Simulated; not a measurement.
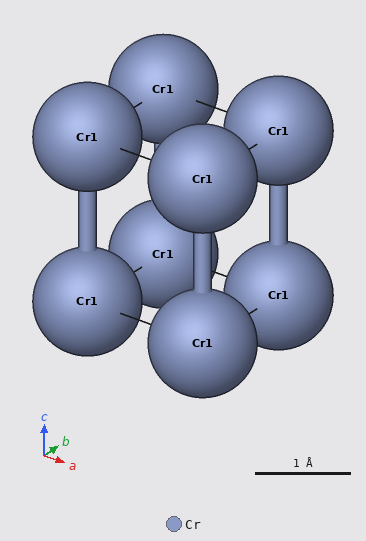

*The input geometry (ball-and-stick view of the cell of the calculation, seen slightly off an axis; atoms are numbered from 1 in the order of the input).*

Near neighbours in the crystal (not all of them lie inside the picture): Cr has 2 Cr at 1.80 Å.

# Run report: Cr, geometry relaxation (part 1 of 2)

- system: Cr (1 atom in the cell)
- method: DFT, PBE, PAW with the program's default frozen-core files, scalar-relativistic, spin-polarised

Its volume is 0.52 times that of the source entry. It belongs to a series of runs on one base structure; here: shape and atoms relaxed at 0.52 of the volume. Figures and captions count atoms from 1; the log counts them from 0 in places.

Input file:
```yaml
crystal:
  lattice:
    - [2.0253605892, 0.0, 0.0]
    - [-1.0126802946, 1.754013722, 0.0]
    - [0.0, 0.0, 1.7996377716]
  atoms:
    - { symbol: Cr, position: [0.0, 0.0, 0.0], spin: 2.0 }
magnetization:
  spin_polarized: true
kpoints:
  mp_grid: { grid: [18, 18, 16] }
scf:
  occupations: { method: fermi_dirac, width: 0.08 }
hamiltonian:
  xc: pbe
  pseudopotentials: { kind: paw }
output:
  forces: true
  stress: true
relax:
  f_tol: 0.005
  max_steps: 30
  cell: { stress_tol: 0.49, fix: [volume] }
```

Launched with:
```bash
dft run input.yaml --threads 1 --pin off --max-ram 3072MiB --backend cpu --events-out ev --progress --plain --runs-dir out
```

Log:
```
Engine: dft, aarch64-unknown-linux-gnu
Pseudopotentials: kind: paw
Pseudopotential: Cr, paw, valence charge 14, recommended cutoff 420 eV (normal), Cr.paw
Functional definition: PBE
  parameter kappa = 0.804
  parameter beta = 0.06672455060314922
  exchange = pbe_x(kappa = kappa, mu = beta*pi^2/3)
  correlation = pbe_c(beta = beta)
Crystal: 1 atoms, lattice volume = 6.393 Å³
Basis set: ecut = 420 eV, 133 PW (Γ), exchange–correlation on 30×30×30 points (8 copies of the dense FFT grid, shifted against one another)
Bands: 12, of which v1, the nominal top of the filled ones, is band 7 counted from 1 (6 counted from 0)
Symmetry: 24 space group operations
Space group: P6/mmm (ITA 191), of the structure as read, at distance tolerance 1.9e-5 Å
Magnetic group: BNS 191.233 (UNI 1463), of the structure as read, at distance tolerance 1.9e-5 Å
k-points: 333 of 5184
Non-local potential: Cr, projectors of the file, l = 0: 3, l = 1: 2, l = 2: 3, l = 3: 1
PAW form: soft (Blöchl's): semilocal exchange-correlation on the pseudo side does not see the compensation charge
PAW one-centre angular grid: Cr, 590 points (default); XC on 64 Gauss nodes
Initial density: superposition of atomic densities (chi_scale 0.1, normalization cell)
Starting moments: Σ|m| = 2 μB on 1 of 1 site
Initial wavefunctions: pseudopotential atomic-orbital guess
Functional: x = pbe(κ = 0.804, μ = 0.2195149727645171), c = pbe(β = 0.06672455060314922)
SCF iter   1: F=—  HF=-3366.451972 eV  |F-HF|=—  |Δ(HF+E_count)|=         —  Δρ=1.94e-1 (↑1.94e-1 ↓1.03e-1)  dr2=1.48e0  dr2_m=8.82e-1  M=0.852 μB ∫|m|=0.852 μB  β_m=0.30  ethr=3.10e-3  ⟨swp⟩=4.9  Hψ=40232  notcnv=0
Mixer restart at iter 1: flushing history
preconditioner: auto → none  [metal: Δε(μ)=0.006 eV  Ē_g=15.970 eV  σ=0.080 eV  W_gap=0.02  n_scr=0 (ndim 8)  ℏωp=36.0 eV  f_vac=0.000  D(μ)=0.61/eV (n_scr^D=8)]
SCF iter   2: F=—  HF=-3367.519057 eV  |F-HF|=—  |Δ(HF+E_count)|=    1.07e0  Δρ=1.07e-1 (↑1.07e-1 ↓9.31e-2)  dr2=1.10e-1  dr2_m=5.29e-1  M=0.759 μB ∫|m|=0.760 μB  β_m=0.44  ethr=3.10e-3  ⟨swp⟩=2.3  Hψ=17164  notcnv=0  defer=257
SCF iter   3: F=—  HF=-3369.728144 eV  |F-HF|=—  |Δ(HF+E_count)|=         —  Δρ=1.39e-1 (↑1.39e-1 ↓1.25e-1)  dr2=3.29e-2  dr2_m=1.01e0  M=0.048 μB ∫|m|=0.048 μB  β_m=1.00  ethr=7.82e-4  ⟨swp⟩=2.5  Hψ=13252  notcnv=0  defer=257
Mixer restart at iter 3: flushing history
SCF iter   4: F=—  HF=-3371.659025 eV  |F-HF|=—  |Δ(HF+E_count)|=    1.93e0  Δρ=4.26e-2 (↑3.70e-2 ↓4.26e-2)  dr2=2.60e-1  dr2_m=1.16e-3  M=0.009 μB ∫|m|=0.009 μB  β_m=0.44  ethr=3.57e-4  ⟨swp⟩=2.5  Hψ=16215  notcnv=0  defer=260
SCF iter   5: F=—  HF=-3371.623151 eV  |F-HF|=—  |Δ(HF+E_count)|=   3.59e-2  Δρ=7.90e-3 (↑7.90e-3 ↓7.52e-3)  dr2=4.28e-3  dr2_m=5.12e-4  M=0.006 μB ∫|m|=0.006 μB  β_m=0.46  ethr=3.57e-4  ⟨swp⟩=2.9  Hψ=19896  notcnv=0  defer=232
SCF iter   6: F=—  HF=-3371.658531 eV  |F-HF|=—  |Δ(HF+E_count)|=   3.54e-2  Δρ=5.67e-3 (↑4.68e-3 ↓5.67e-3)  dr2=3.11e-3  dr2_m=1.91e-4  M=0.003 μB ∫|m|=0.003 μB  β_m=0.66  ethr=3.06e-5  ⟨swp⟩=2.7  Hψ=14539  notcnv=0  defer=230
SCF iter   7: F=—  HF=-3371.676253 eV  |F-HF|=—  |Δ(HF+E_count)|=   1.77e-2  Δρ=3.22e-4 (↑2.62e-4 ↓3.22e-4)  dr2=3.60e-6  dr2_m=1.78e-6  M=0.000 μB ∫|m|=0.000 μB  β_m=0.81  ethr=2.22e-5  ⟨swp⟩=1.5  Hψ=8736  notcnv=0  defer=232
SCF iter   8: F=—  HF=-3371.676353 eV  |F-HF|=—  |Δ(HF+E_count)|=   1.00e-4  Δρ=5.78e-5 (↑4.87e-5 ↓5.78e-5)  dr2=2.94e-7  dr2_m=2.94e-8  M=0.000 μB ∫|m|=0.000 μB  β_m=0.86  ethr=2.57e-8  ⟨swp⟩=2.6  Hψ=12930  notcnv=0  defer=230
SCF iter   9: F=—  HF=-3371.676355 eV  |F-HF|=—  |Δ(HF+E_count)|=   1.75e-6  Δρ=2.77e-6 (↑2.77e-6 ↓2.07e-6)  dr2=2.76e-10  dr2_m=1.17e-10  M=0.000 μB ∫|m|=0.000 μB  β_m=0.91  ethr=2.10e-9  ⟨swp⟩=2.3  Hψ=10830  notcnv=0  defer=230
SCF iter  10: F=-3371.676355 eV  HF=-3371.676355 eV  |F-HF|=4.55e-13  |Δ(HF+E_count)|=  6.68e-10  Δρ=5.20e-7 (↑5.20e-7 ↓2.00e-7)  dr2=1.20e-11  dr2_m=4.03e-12  M=-0.000 μB ∫|m|=0.000 μB  ethr=1.97e-12  ⟨swp⟩=1.1  Hψ=23352  notcnv=0
WARN: the starting moments were not kept: the SCF closed with an absolute magnetisation of 9.3e-7 μB, where they sum to 2 μB in size (1 site). That is at most 0.1 of that sum. Measured as dr2_m measures the in/out step, that magnetisation stands 4.4e-13 eV from none, at or under the dr2_threshold of 1.0e-7 eV: it is no larger than a step whose dr2_m would equal this threshold. The system may hold no moment; this SCF shows only that its start led to no more than that. To try another start: raise the starting moments (crystal.atoms[].spin, magnetization.per_species, magnetization.initial_magnetization, or on a non-collinear deck that types none of these the spinor_matrix: blocks that start its atoms; where the total moment is fixed, keep their sum and leave initial_magnetization as it is; typed ones take the place of any that the run laid by itself, positive ones on a crystal's lanthanoids without a Hubbard term where scf.initial_density.shell_occupations: [] is typed) or, if the notice of its spin-set hold's release reads "site moments contracting" or "site moments show no strong build", lengthen the hold (scf.mixing.spin_hold: { on: { confirm: 4 } }). Each may lead to a state that holds a moment. A second SCF, from the converged charge density, with the starting moments and any scf.initial_density.shell_occupations laid on it anew, would have followed, and was not run: the deck does not ask for one (magnetization.retry_lost_moments is false, the default). To let it run, set magnetization.retry_lost_moments: true and run the deck again, where that key's refused combinations let it; where memory then withholds it, that run's warning says so.
SCF 1 converged in 10 iterations: F = -3371.676355 eV  dr2 = 1.20e-11
  greatest PAW one-centre occupation: 1.003 electrons in one spin orbital (limit 2), on the Cr atom at site 0 (counted from 0), in its partial waves of l = 1
relax step   1: F+E_penalty+E_count = -3371.67635507 eV  Δ(F+E_penalty+E_count) = +0.000e0 eV  max|allowed force component| = 0.000e0 eV/Å  Δτ_max = 0.0000 Å  P = +494.198 GPa  Ω = 6.393 Å³  fix = [volume]  reactions: volume +494.198 GPa  (10 SCF iters, dr2 threshold 1.00e-7 eV, accepted)
Initial density: handed on by an earlier stage of this run
Starting moments: Σ|m| = 2 μB on 1 of 1 site; this step starts from the density that it was given
Initial wavefunctions: those handed on with the density
iter 1 solved again at ethr=4.96e-7 eV; its pass at ethr=3.10e-3 eV (dr2=6.95e-5 eV) is discarded
SCF iter   1: F=—  HF=-3371.679541 eV  |F-HF|=—  |Δ(HF+E_count)|=         —  Δρ=1.67e-3 (↑8.89e-4 ↓1.67e-3)  dr2=7.82e-5  dr2_m=6.57e-5  M=-0.000 μB ∫|m|=0.001 μB  β_m=0.65  ethr=4.96e-7  ⟨swp⟩=2.0  Hψ=52746  notcnv=0
preconditioner: auto → none  [metal: Δε(μ)=0.006 eV  Ē_g=36.039 eV  σ=0.080 eV  W_gap=0.02  n_scr=0 (ndim 8)  ℏωp=50.9 eV  f_vac=0.000  D(μ)=0.62/eV (n_scr^D=8)]
SCF iter   2: F=—  HF=-3371.679917 eV  |F-HF|=—  |Δ(HF+E_count)|=   3.76e-4  Δρ=6.61e-4 (↑3.50e-4 ↓6.61e-4)  dr2=9.50e-6  dr2_m=1.10e-5  M=0.000 μB ∫|m|=0.000 μB  β_m=0.65  ethr=4.96e-7  ⟨swp⟩=1.9  Hψ=10131  notcnv=0
SCF iter   3: F=—  HF=-3371.680049 eV  |F-HF|=—  |Δ(HF+E_count)|=   1.31e-4  Δρ=8.72e-5 (↑6.91e-5 ↓8.72e-5)  dr2=4.30e-7  dr2_m=1.26e-7  M=0.000 μB ∫|m|=0.000 μB  β_m=0.82  ethr=6.78e-8  ⟨swp⟩=2.2  Hψ=11308  notcnv=0
SCF iter   4: F=—  HF=-3371.680066 eV  |F-HF|=—  |Δ(HF+E_count)|=   1.69e-5  Δρ=6.19e-5 (↑6.13e-5 ↓6.19e-5)  dr2=6.10e-7  dr2_m=3.76e-10  M=0.000 μB ∫|m|=0.000 μB  β_m=0.66  ethr=3.07e-9  ⟨swp⟩=2.5  Hψ=12591  notcnv=0
SCF iter   5: F=—  HF=-3371.680066 eV  |F-HF|=—  |Δ(HF+E_count)|=   5.79e-7  Δρ=1.47e-5 (↑1.28e-5 ↓1.47e-5)  dr2=1.62e-8  dr2_m=3.36e-9  M=0.000 μB ∫|m|=0.000 μB  β_m=0.83  ethr=3.07e-9  ⟨swp⟩=2.7  Hψ=12421  notcnv=0
iter 6 did not close the SCF: its close was put off for a magnetic moment that had not settled (scf_convergence_deferred on its scf_iter line)
SCF iter   6: F=-3371.680067 eV  HF=-3371.680067 eV  |F-HF|=1.05e-9  |Δ(HF+E_count)|=   5.14e-7  Δρ=3.45e-6 (↑3.45e-6 ↓3.29e-6)  dr2=1.71e-9  dr2_m=1.76e-11  M=0.000 μB ∫|m|=0.000 μB  β_m=0.92  ethr=1.16e-10  ⟨swp⟩=1.9  Hψ=25171  notcnv=0
SCF iter   7: F=-3371.680067 eV  HF=-3371.680067 eV  |F-HF|=8.64e-12  |Δ(HF+E_count)|=  4.72e-10  Δρ=3.50e-7 (↑3.50e-7 ↓3.09e-7)  dr2=1.57e-11  dr2_m=7.19e-13  M=-0.000 μB ∫|m|=0.000 μB  ethr=1.22e-11  ⟨swp⟩=1.1  Hψ=21189  notcnv=0
the starting moments were not kept: the SCF closed with an absolute magnetisation of 2.9e-7 μB, where they sum to 2 μB in size (1 site). That is at most 0.1 of that sum. Measured as dr2_m measures the in/out step, that magnetisation stands 4.1e-14 eV from none, at or under the dr2_threshold of 1.0e-7 eV: it is no larger than a step whose dr2_m would equal this threshold.
SCF 2 converged in 7 iterations: F = -3371.680067 eV  dr2 = 1.57e-11
relax step   2: F+E_penalty+E_count = -3371.68006674 eV  Δ(F+E_penalty+E_count) = -3.712e-3 eV  max|allowed force component| = 0.000e0 eV/Å  Δτ_max = 0.0000 Å  P = +493.724 GPa  Ω = 6.393 Å³  energy of the carried Pulay correction = -1.949e-5 eV  fix = [volume]  reactions: volume +493.724 GPa  (7 SCF iters, dr2 threshold 1.00e-7 eV, accepted)
iter 1 solved again at ethr=4.09e-7 eV; its pass at ethr=3.10e-3 eV (dr2=5.72e-5 eV) is discarded
```

The run behind this took 36 s (wall time) on one thread of Arm Neoverse N1, with a peak memory of 0.32 GiB. The host was shared, so the time is rough. The program was a development build.
